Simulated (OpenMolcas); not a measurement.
**UB97-D (no dispersion term)/def2-SVP (RICD fitting, core potential, PCM carbontetrachloride) run of SnH3S (SMILES [SH][SnH2])**

What is the vertical ionisation energy of SnH3S at UB97-D (no dispersion term)/def2-SVP (RICD fitting, core potential, PCM carbontetrachloride)? 

The calculation is run with OpenMolcas 26.06.

5 further runs of the same task are left out: 5 set aside as unsound or not needed.

## (1) Starting point

SnH3S has 5 atoms, charge 0, and is taken as a doublet. SMILES: `[SH][SnH2]`. The shape comes from GFN2-xTB, which is rough for such elements, and wasn't checked as a minimum. This is one conformer, not always the lowest.

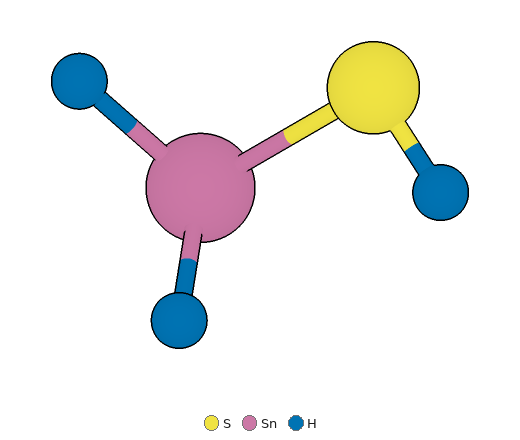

Viewed from a chosen angle; sulfur yellow, tin pink, hydrogen blue.

## (2) Energy and forces at UB97-D (no dispersion term)/def2-SVP (RICD fitting, core potential, PCM carbontetrachloride)

struct.xyz reads:

```xyz
5

S      0.901560    -0.782520     1.052160
Sn     0.130900     0.274280    -1.042500
H     -0.018410    -1.736480     1.094730
H     -1.629180     0.302050    -0.565480
H      0.615130     1.942670    -0.538910
```

run.inp reads:

```
* H3SSn Kohn-Sham DFT

&GATEWAY
 Coord
 struct.xyz
 Basis
 def2-SVP
 Group
 NoSym
 RICD
 aCD
 RF-Input
 PCM-Model
 Solvent=carbontetrachloride
 End of RF-Input

&SEWARD

&SCF
 UHF
 Spin
 2
 KSDFT
 GGA_XC_B97_D
 PrOrbitals
 1

&ALASKA
```

Launch:

```
$ export MOLCAS_MEM=1860
$ pymolcas run.inp > run.log
```

Standard output:

```text
--- Start Module: gateway ---

                                              &GATEWAY

                       available to each process: 1.9 GB of memory, 1 thread

++    Symmetry information:
      ---------------------

                    Character Table for C1

                             E
                    a        1  x, y, xy, Rz, z, xz, Ry, yz, Rx, I
--

++    Basis set information:
      ----------------------

      Basis set label: S.DEF2-SVP.........

      Electronic valence basis set:
      ------------------
      Associated Effective Charge  16.000000 au
      Associated Actual Charge     16.000000 au
      Nuclear Model: Point charge

      Shell  nPrim  nBasis  Cartesian Spherical Contaminant
         s      10       4        X
         p       7       3        X
         d       1       1                 X

      Basis set label: SN.DEF2-SVP....ECP.....

      Electronic valence basis set:
      ------------------
      Associated Effective Charge  22.000000 au
      Associated Actual Charge     50.000000 au
      Nuclear Model: Point charge

      Shell  nPrim  nBasis  Cartesian Spherical Contaminant
         s      10       4        X
         p       7       4        X
         d       6       2                 X

      Pseudo Potential specification:
      =======================================

      Number of Core Electrons:  28

      Potential  nTerms
           H       2
         s-H       4
         p-H       6
         d-H       6

      Effective Core Potential specification:
      =======================================

      Basis set label: H.DEF2-SVP.........

      Electronic valence basis set:
      ------------------
      Associated Effective Charge   1.000000 au
      Associated Actual Charge      1.000000 au
      Nuclear Model: Point charge

      Shell  nPrim  nBasis  Cartesian Spherical Contaminant
         s       4       2        X
         p       1       1        X
--

++    Molecular structure info:
      -------------------------

                    ************************************************
                    **** Cartesian Coordinates / bohr, angstrom ****
                    ************************************************

     Center  Label                x              y              z                     x              y              z
        1      S1               1.703701      -1.478748       1.988294              0.901560      -0.782520       1.052160
        2      SN2              0.247365       0.518314      -1.970039              0.130900       0.274280      -1.042500
        3      H3              -0.034790      -3.281472       2.068740             -0.018410      -1.736480       1.094730
        4      H4              -3.078704       0.570792      -1.068602             -1.629180       0.302050      -0.565480
        5      H5               1.162427       3.671114      -1.018392              0.615130       1.942670      -0.538910

                    ***************************************
                    *    InterNuclear Distances / bohr    *
                    ***************************************

               1 S1            2 SN2           3 H3            4 H4            5 H5
    1 S1       0.000000
    2 SN2      4.666646        0.000000
    3 H3       2.505720        5.552452        0.000000
    4 H4       6.034620        3.446459        5.826514        0.000000
    5 H5       5.987840        3.418058        7.700790        5.253733        0.000000

                    *******************************************
                    *    InterNuclear Distances / angstrom    *
                    *******************************************

               1 S1            2 SN2           3 H3            4 H4            5 H5
    1 S1       0.000000
    2 SN2      2.469482        0.000000
    3 H3       1.325970        2.938231        0.000000
    4 H4       3.193383        1.823788        3.083258        0.000000
    5 H5       3.168628        1.808758        4.075082        2.780156        0.000000
--

            Nuclear Potential Energy            104.41156074 au

--- Stop Module: gateway /rc=_RC_ALL_IS_WELL_ ---

--- Start Module: seward ---

                                              &SEWARD

                       available to each process: 1.9 GB of memory, 1 thread

               SEWARD will generate:
                  Multipole Moment integrals up to order  2
                  Kinetic Energy integrals
                  Nuclear Attraction integrals (point charge)
                  One-Electron Hamiltonian integrals modified with ECP contributions
                  Velocity integrals
                  Reaction Field integrals (PCM)
                  Pseudo Potential integrals
                  Orbital angular momentum around (  0.5304   0.1022  -1.1147 )
                  Velocity quadrupole around (  0.5304   0.1022  -1.1147 )
                  RI decomposed two-electron repulsion integrals stored Cholesky style
                   - aCD auxiliary basis
                   - CD Threshold:   1.00E-04

                   Integrals are discarded if absolute value <: 1.00E-14
                   Integral cutoff threshold is set to       <: 1.00E-16

            Nuclear Potential Energy            104.41156074 au

      Basis set specifications :
      Symmetry species         a
      Basis functions           59

--- Stop Module: seward /rc=_RC_ALL_IS_WELL_ ---

--- Start Module: scf ---

                                                &SCF

                       available to each process: 1.9 GB of memory, 1 thread

[... 1 line left out ...]
 ###    WARNING:  Find_Functional: Dispersion corrections are                ###
[... 18 lines left out ...]
      Nuclear repulsion energy =  104.41156074
[... 73 lines left out ...]
++ Convergence information
                               UHF [...]      iterations: Energy and convergence statistics
[... 17 lines left out ...]
       Convergence after  17 Iterations
[... 3 lines left out ...]
 *                                             SCF/KS-DFT Program, Final results                                             *
 *                                                       Final Results                                                       *
[... 103 lines left out ...]
      Total electronic charge=   41.000000

      Total            charge=   -0.000000
--

++    Molecular orbitals:
      -------------------

      Title: Natural orbitals

      Molecular orbitals for symmetry species 1: a

          Orbital            1         2         3         4         5         6         7         8         9        10
          Energy          -88.0203   -7.7241   -5.7623   -5.7520   -5.7334   -4.8397   -3.3088   -3.2893   -3.3892   -0.9600
          Occ. No.          2.0000    2.0000    2.0000    2.0000    2.0000    2.0000    2.0000    2.0000    2.0000    2.0000

[... 58 lines of this table left out ...]
       59 H5     *pz       -0.0001   -0.0001    0.0000   -0.0001   -0.0001    0.0002   -0.0002   -0.0002    0.0001    0.0013

          Orbital           11        12        13        14        15        16        17        18        19        20
          Energy           -0.9596   -0.9143   -0.7654   -0.4920   -0.8961   -0.5783   -0.5653   -0.3275   -0.3156   -0.3003
          Occ. No.          2.0000    2.0000    2.0000    2.0000    2.0000    1.9999    1.9999    1.9999    1.9998    1.9991

[... 58 lines of this table left out ...]
       59 H5     *pz       -0.0004   -0.0015    0.0023    0.0002   -0.0012   -0.0017    0.0001   -0.0045    0.0005    0.0035

          Orbital           21        22        23        24        25        26        27        28        29        30
          Energy           -0.1863    0.2350    0.3139    0.3407    0.4221    0.3335    0.1919    0.3281    0.3073    0.4926
          Occ. No.          1.0000    0.0009    0.0002    0.0001    0.0001    0.0001    0.0000    0.0000    0.0000    0.0000

[... 58 lines of this table left out ...]
       59 H5     *pz        0.0039   -0.0102   -0.0309    0.1167    0.0423   -0.0254   -0.0192    0.0137    0.0298    0.1592

          Orbital           31        32        33        34        35        36        37        38        39        40
          Energy            0.4690    0.4254    3.5689    8.5187    5.0681    4.2690    1.4410    2.1402    1.6437    3.4478
          Occ. No.          0.0000    0.0000    0.0000    0.0000    0.0000    0.0000    0.0000    0.0000    0.0000    0.0000

[... 58 lines of this table left out ...]
       59 H5     *pz        0.0064   -0.0743   -0.0512   -0.0939   -0.1437   -0.2083    0.0652   -0.1656    0.1698   -0.0501

          Orbital           41        42        43        44        45        46        47        48        49        50
          Energy            0.8087    0.6411    0.5166    1.3004    2.7347    2.5308    1.9473    1.5090    1.5733    1.0912
          Occ. No.          0.0000    0.0000    0.0000    0.0000    0.0000    0.0000    0.0000    0.0000    0.0000    0.0000

[... 58 lines of this table left out ...]
       59 H5     *pz       -0.1486   -0.0723   -0.1389   -0.3430   -0.2277   -0.3260   -0.0313   -0.0900   -0.2411   -0.0389

          Orbital           51        52        53        54        55        56        57        58
          Energy            1.4272    5.6900    1.4161    7.6676    1.3471    1.3879   50.9170    0.8593
          Occ. No.          0.0000    0.0000    0.0000    0.0000    0.0000    0.0000    0.0000    0.0000

[... 58 lines of this table left out ...]
       59 H5     *pz        0.3183    0.2974    0.2475   -0.2372    0.1210    0.3748    0.0068   -0.2525
--

++    Molecular properties:
      ---------------------

      Charge (e):
                      =   -0.0000
      Dipole Moment (debye):
      Origin of the operator (angstrom)=    0.2807    0.0541   -0.5899
                   X= -5.7456E-01               Y= -8.0568E-01               Z= -1.2834E+00           Total=  1.6206E+00
      Quadrupole Moment (debye*angstrom):
      Origin of the operator (angstrom)=    0.2807    0.0541   -0.5899
                  XX= -4.1338E+01              XY=  1.6612E+00              XZ= -1.4147E+00              YY= -3.8783E+01
                  YZ= -1.4252E+00              ZZ= -4.0050E+01
      In traceless form (debye*angstrom)
                  XX= -1.9213E+00              XY=  2.4917E+00              XZ= -2.1221E+00              YY=  1.9115E+00
                  YZ= -2.1378E+00              ZZ=  9.8263E-03
--

--- Stop Module: scf /rc=_RC_ALL_IS_WELL_ ---
--- Module scf spent 4 seconds ---

--- Start Module: alaska ---

                                              &ALASKA

                       available to each process: 1.9 GB of memory, 1 thread

                     Threshold for contributions to the gradient: 1.000E-07

                    ********************************************
                    * Symmetry Adapted Cartesian Displacements *
                    ********************************************

           Irreducible representation : a
           Basis function(s) of irrep: x, y, xy, Rz, z, xz, Ry, yz, Rx, I

 Basis Label        Type   Center Phase
   1   S1           x         1     1
   2   S1           y         1     1
   3   S1           z         1     1
   4   SN2          x         2     1
   5   SN2          y         2     1
   6   SN2          z         2     1
   7   H3           x         3     1
   8   H3           y         3     1
   9   H3           z         3     1
  10   H4           x         4     1
  11   H4           y         4     1
  12   H4           z         4     1
  13   H5           x         5     1
  14   H5           y         5     1
  15   H5           z         5     1

                     No automatic utilization of translational and rotational invariance of the energy is employed.

 ###############################################################################
 ###    WARNING:  Find_Functional: Dispersion corrections are                ###
 ###    not implemented!                                                     ###
 ###############################################################################
          Functional=GGA_XC_B97_D

 DFT contribution computed for a moving grid.

 RI-ERI gradients!

 **************************************************
 *              Molecular gradients               *
 **************************************************

  Irreducible representation: a
 ------------------------------------------------------------------------------------------
                              X                       Y                       Z
 ------------------------------------------------------------------------------------------
  S1               -1.82715641513465E-02   -7.14456725060053E-03   -5.41445090363801E-03
  SN2               1.36394106922868E-02   -1.34422669990837E-02   -9.68478675050477E-03
  H3                1.24844598327218E-02    1.23099712072392E-02    6.07127464814505E-04
  H4               -6.80881108233677E-03    1.76907215219102E-03    8.18856893240327E-03
  H5               -9.11854017821456E-04    6.70119213213383E-03    6.31708356119653E-03
 ------------------------------------------------------------------------------------------

--- Stop Module: alaska /rc=_RC_ALL_IS_WELL_ ---

.##################.
.# Happy landing! #.
.##################.

    Timing: Wall=6.49 User=6.07 System=0.37
```

It took 6.9 s on 1 thread of AMD EPYC 9R45 (Zen 5), shared host.

[end of part 1 of 2]
